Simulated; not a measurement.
# Single-point calculation of PN

- system: PN (4 atoms in the cell)
- method: DFT PBE, scalar-relativistic, plane waves, PAW, no spin polarisation

The structure was made by swapping elements on the sites of another compound; it need not be a known phase. It belongs to a series of runs on one base structure; here: CrB type (Cmcm, No. 63). Figures and captions count atoms from 1; the log counts them from 0 in places.

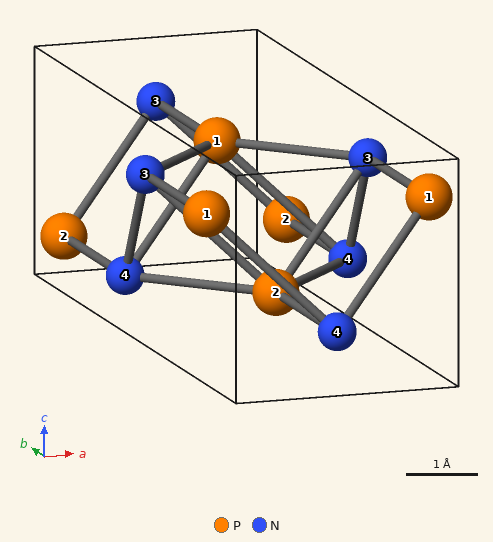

The structure as given in the input (ball-and-stick view of the cell 2 times as large as that of the calculation, set on its symmetry axes, seen slightly off an axis; atoms are numbered from 1 in the order of the input). Near neighbours in the crystal (not all of them lie inside the picture): P has 7 N at 2.38 to 2.66 Å; N has 2 N at 1.86 Å and 7 P at 2.38 to 2.66 Å.

Input file:
```yaml
crystal:
  lattice:
    - [1.6569943324, -4.372001938, 0.0]
    - [1.6569943324, 4.372001938, 0.0]
    - [0.0, 0.0, 3.2915968496]
  atoms:
    - { symbol: P, position: [0.854, 0.146, 0.75] }
    - { symbol: P, position: [0.146, 0.854, 0.25] }
    - { symbol: "N", position: [0.55, 0.45, 0.75] }
    - { symbol: "N", position: [0.45, 0.55, 0.25] }
basis:
  ecutwfc: 420
kpoints:
  mp_grid: { grid: [6, 6, 6] }
hamiltonian:
  xc: pbe
scf:
  occupations: { method: gaussian, width: 0.1 }
  lower_state_search: "off"
output:
  forces: true
  stress: true
  eigenvalues: true
```

Machine: 1 thread of Arm Neoverse V2, 24 GiB of memory available, shared host.

Run as:
```bash
dft run input.yaml --threads 1 --pin off --max-ram 2560MiB --backend cpu --events-out ev --progress --plain --runs-dir out
```

What the program printed:
```
Engine: dft, aarch64-unknown-linux-gnu
Pseudopotentials: kind: paw
Pseudopotential: P, paw, valence charge 5, recommended cutoff 420 eV (normal), P.paw
Pseudopotential: N, paw, valence charge 5, recommended cutoff 420 eV (normal), N.paw
Functional definition: PBE
  parameter kappa = 0.804
  parameter beta = 0.06672455060314922
  exchange = pbe_x(kappa = kappa, mu = beta*pi^2/3)
  correlation = pbe_c(beta = beta)
Crystal: 4 atoms, lattice volume = 47.691 Å³
Basis set: ecut = 420 eV, 965 PW (Γ), exchange–correlation on 64×64×48 points (8 copies of the dense FFT grid, shifted against one another)
Bands: 14, of which v1, the nominal top of the filled ones, is band 10 counted from 1 (9 counted from 0)
Symmetry: 8 space group operations
Space group: Cmcm (ITA 63), of the structure as read, at distance tolerance 3.6e-5 Å
k-points: 52 of 216
Non-local potential: P, projectors of the file, l = 0: 2, l = 1: 2, l = 2: 2
Non-local potential: N, projectors of the file, l = 0: 2, l = 1: 2, l = 2: 1
PAW form: soft (Blöchl's): semilocal exchange-correlation on the pseudo side does not see the compensation charge
PAW one-centre angular grid: P, 110 points (default); XC on 64 Gauss nodes
PAW one-centre angular grid: N, 110 points (default); XC on 64 Gauss nodes
Initial density: superposition of atomic densities (neutral atoms: chi_scale 0, normalization atom), corrected by the library's trained network
Initial wavefunctions: pseudopotential atomic-orbital guess
Functional: x = pbe(κ = 0.804, μ = 0.2195149727645171), c = pbe(β = 0.06672455060314922)
SCF iter   1: F=—  HF=-2270.182152 eV  |F-HF|=—  |Δ(HF+E_count)|=         —  Δρ=1.04e-2  dr2=8.19e-2  ethr=1.77e-3  ⟨swp⟩=5.6  Hψ=4208  notcnv=0
preconditioner: auto → none  [metal: Δε(μ)=0.020 eV  Ē_g=8.835 eV  σ=0.100 eV  W_gap=0.11  n_scr=8 (ndim 8)  ℏωp=24.0 eV  f_vac=0.000  D(μ)=2.97/eV (n_scr^D=26)  sad-step TF]
SCF iter   2: F=—  HF=-2270.175714 eV  |F-HF|=—  |Δ(HF+E_count)|=   6.44e-3  Δρ=6.85e-3  dr2=4.08e-2  ethr=4.10e-4  ⟨swp⟩=1.1  Hψ=1147  notcnv=0
SCF iter   3: F=—  HF=-2270.170094 eV  |F-HF|=—  |Δ(HF+E_count)|=   5.62e-3  Δρ=8.44e-4  dr2=9.88e-5  ethr=2.04e-4  ⟨swp⟩=1.9  Hψ=888  notcnv=0
SCF iter   4: F=—  HF=-2270.170156 eV  |F-HF|=—  |Δ(HF+E_count)|=   6.28e-5  Δρ=2.02e-4  dr2=2.15e-5  ethr=4.94e-7  ⟨swp⟩=2.0  Hψ=1240  notcnv=0
SCF iter   5: F=—  HF=-2270.170151 eV  |F-HF|=—  |Δ(HF+E_count)|=   4.87e-6  Δρ=7.47e-5  dr2=5.72e-6  ethr=1.08e-7  ⟨swp⟩=2.0  Hψ=1159  notcnv=0
SCF iter   6: F=-2270.170151 eV  HF=-2270.170151 eV  |F-HF|=8.73e-8  |Δ(HF+E_count)|=   8.62e-7  Δρ=1.90e-5  dr2=6.16e-8  ethr=5.00e-10  ⟨swp⟩=4.5  Hψ=3945  notcnv=0
SCF 1 converged in 6 iterations: F = -2270.170151 eV  dr2 = 6.16e-8
  greatest PAW one-centre occupation: 0.869 electrons in one spin orbital (limit 2), on the P atom at site 1 (counted from 0), in its partial waves of l = 0
```

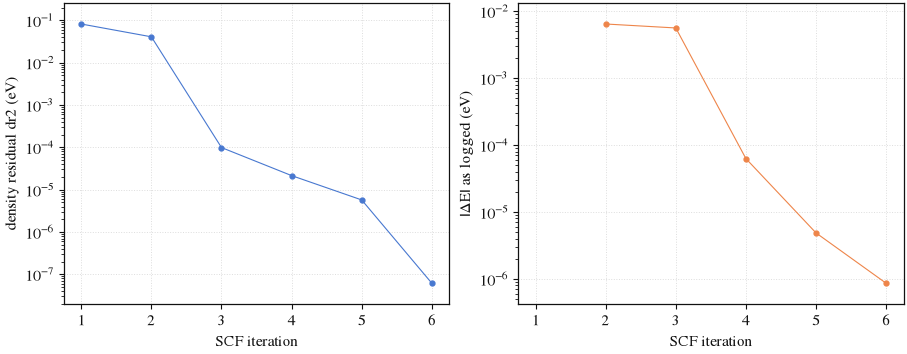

Convergence of the self-consistent field: density residual dr2 and size of the energy change against the SCF iteration. The residual falls at every step.

```
SCF converged after 6 iterations
Free energy (F): -2270.170151 eV
Harris-Foulkes:  -2270.170151 eV  (|F-HF|=8.73e-8)
Internal energy: -2270.152646 eV  (E = F + TS)
E sigma→0 (E₀):  -2270.161398 eV
Entropy (-TS):   -0.017505 eV (-4.376 meV/atom)
Fermi energy:    9.253742 eV
--- Per-component energies (eV) ---
  E_band       = 43.350773
  E_kinetic    = 376.364089
  E_local      = -453.494904  (includes V_loc(G=0)·N_el)
  E_nonlocal   = 161.536581
  E_hartree    = 136.444360
  E_xc         = -235.915689
  E_vxc        = -265.084056  (∫ρ·V_xc dr)
  E_paw        = -1389.091409  (= ΣΔE_a)
  E_vpaw       = -48.857077  (= ΣTr[D̂ρ^β])
  E_aug_tail   = 0.000156  (compensation charges beyond the density's cutoff)
  E_ewald      = -865.995830
  E_smearing   = -0.017505  (= −TS)
  E_closure    = -0.000000  (closes the sum)
  Σ components = -2270.170151   (vs F -2270.170151, Δ=0.00e0)
--- Forces (eV/Å), atoms counted from 1 ---
  atom   1  P      0.00000000     0.56697996     0.00000000
  atom   2  P      0.00000000    -0.56697996     0.00000000
  atom   3  N      0.00000000     0.06086135     0.00000000
  atom   4  N      0.00000000    -0.06086135     0.00000000
  max |Σ_I F_I| component: 6.94e-18 eV/Å
--- Stress (GPa, compression-positive) ---
      -12.138440       0.000000       0.000000
        0.000000      -4.376272       0.000000
        0.000000       0.000000      -3.671613
  P = ⅓ Tr σ = -6.7288 GPa (-67.288 kbar)
--- Band table (eV; the first three rows and the last of 52) ---
  k-point 0: bands = ["-9.4067", "-2.1965", "-1.4009", "0.8894", "2.4669", "3.9221", "5.1565", "7.3054", "7.6271", "9.3706", "9.8926", "10.1606", "10.4680", "14.1743"]
  k-point 1: bands = ["-9.0948", "-2.7155", "-1.1216", "-0.4444", "4.2126", "4.4823", "4.8765", "6.5994", "7.8473", "8.2519", "9.7810", "9.8822", "11.2976", "13.5797"]
  k-point 2: bands = ["-8.1686", "-4.6764", "-0.3701", "-0.2795", "3.7490", "4.1407", "5.0585", "7.5762", "7.7642", "8.2321", "9.3155", "10.3518", "11.2784", "12.0838"]
  k-point 51: bands = ["-6.3665", "-6.3665", "-1.5462", "-1.5462", "5.9761", "5.9761", "6.0665", "6.0665", "7.4019", "7.4019", "11.4441", "11.4441", "11.5401", "11.5401"]
```

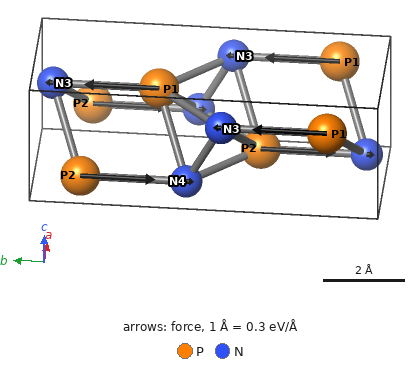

Forces on the atoms as black arrows (ball-and-stick view of the cell 2 times as large as that of the calculation, set on its symmetry axes, seen at an oblique angle; atoms are numbered from 1 in the order of the input). The largest act on P1, P2 (0.57 eV/Å). The geometry is not a stationary point of this energy.

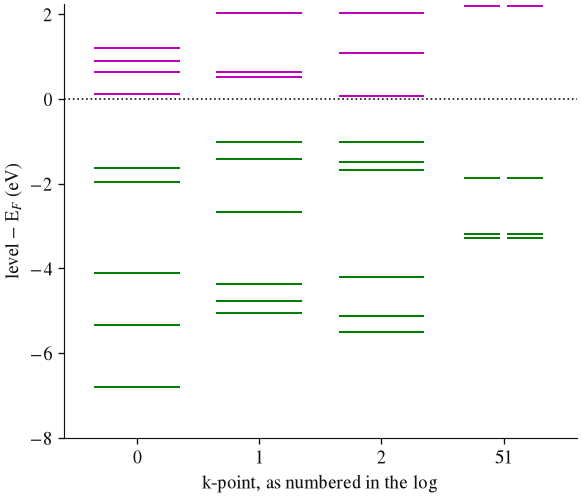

Kohn–Sham levels near the Fermi level (dotted) at the few k-points that the log prints; levels within 0.02 eV of each other stand side by side. The system is metallic on the full mesh.

Summary:

```tsv
quantity	value
outcome	converged
space group (tolerance 0.01 Å)	Cmcm (63)
electrons treated	20
free energy	−2270.1702 eV
Fermi energy	9.254 eV
gap on the k-point mesh	none (metallic)
pressure	−6.73 GPa
largest force (length of the vector)	0.567 eV/Å
wall time	2 s
peak memory	0.31 GiB
```
